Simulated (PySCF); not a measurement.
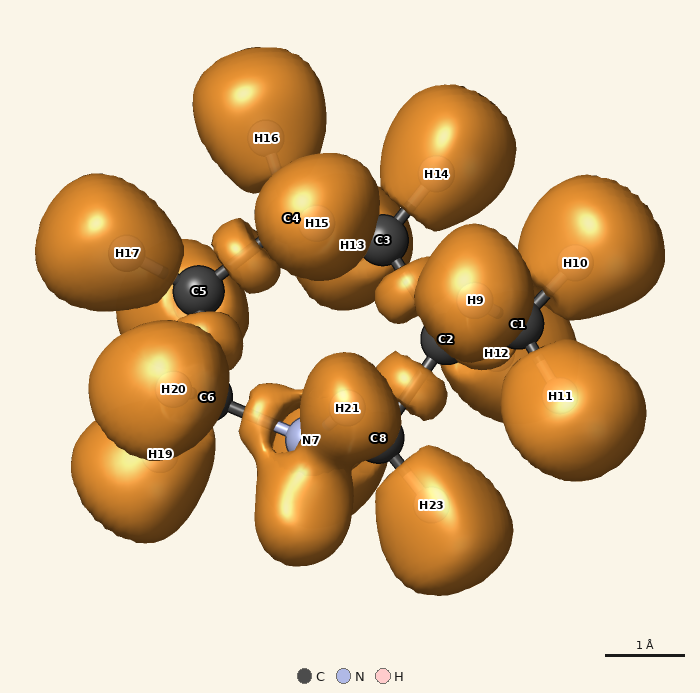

The picture shows: C7H15N. Isosurface of the ELF at 0.75 (orange), seen at a tilt. Core shells and regions of very low density are left out.

Geometry: GFN2-xTB.

All numbers below come from PySCF 2.14.0, PBE0/pcSseg-1, SCF density, gas phase, non-relativistic.

| atom | x (Å) | y (Å) | z (Å) |
| --- | --- | --- | --- |
| C | 2.0690 | -0.4493 | 0.8614 |
| C | 1.3237 | -0.1859 | -0.4482 |
| C | 0.7221 | 1.2248 | -0.4729 |
| C | -0.5348 | 1.4312 | 0.3754 |
| C | -1.7767 | 0.7882 | -0.2431 |
| C | -1.9466 | -0.7063 | 0.1027 |
| N | -0.7404 | -1.4886 | 0.2606 |
| C | 0.2928 | -1.2977 | -0.7341 |
| H | 1.4255 | -0.3063 | 1.7268 |
| H | 2.9104 | 0.2333 | 0.9597 |
| H | 2.4486 | -1.4687 | 0.8834 |
| H | 2.0616 | -0.2350 | -1.2588 |
| H | 0.4797 | 1.4855 | -1.5066 |
| H | 1.4923 | 1.9235 | -0.1351 |
| H | -0.3831 | 1.0552 | 1.3889 |
| H | -0.7071 | 2.5077 | 0.4550 |
| H | -2.6718 | 1.3133 | 0.0975 |
| H | -1.7259 | 0.9114 | -1.3268 |
| H | -2.5435 | -1.1776 | -0.6873 |
| H | -2.5071 | -0.8027 | 1.0359 |
| H | -0.3468 | -1.3690 | 1.1854 |
| H | -0.1894 | -1.1152 | -1.6971 |
| H | 0.8426 | -2.2449 | -0.8125 |

Question: Where are the electrons localised?

Answer: The ELF exceeds this value in six regions between bonded C–C atoms (shared pairs), 14 regions around hydrogen nuclei and one joined region spread over several atoms (H, N), in which their bonds and any lone pairs are merged.

Values along some short contacts:
C–N (1.45 Å): the ELF peaks at about 0.95 between the atoms: a covalent bond. C–C (1.53 Å): the ELF peaks at about 0.95 between the atoms, as expected for a shared electron pair.

Timing: the PBE0/pcSseg-1 NMR shielding run behind this (23 atoms in its input) took 48 s (wall time) on one thread of Arm Neoverse V1, with a peak memory of 1 GiB. The host was shared with other jobs.
